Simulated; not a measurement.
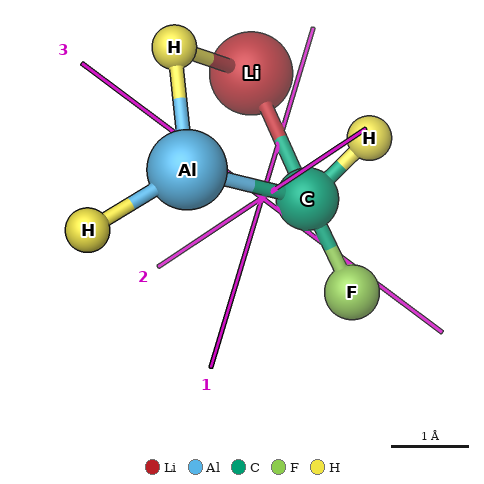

The three principal axes of inertia are drawn and numbered. Distant atoms are faded towards the background colour. The computed structure is the end point of a PBE-D4/def2-SVP optimisation. No frequency run is at hand to confirm it as a minimum. Masses are those of the most abundant isotopes; constants are for the rigid equilibrium geometry.

Which line is the a axis (least moment of inertia), which b and which c?

Answer. a is line 3, b is line 1, c is line 2; the moments are 43.4, 114, 151 u Å².

What kind of rotor is it, and what are its rotational constants in GHz?

Answer. An asymmetric top (C1): A = 11.6, B = 4.44, C = 3.34 GHz. Ray's parameter κ is −0.74, nearer the prolate limit.

Timing: the calculation behind this (7 atoms in its input) needed 42 s on 2 threads of Arm Neoverse V2. The host was shared, and the program was a development build.
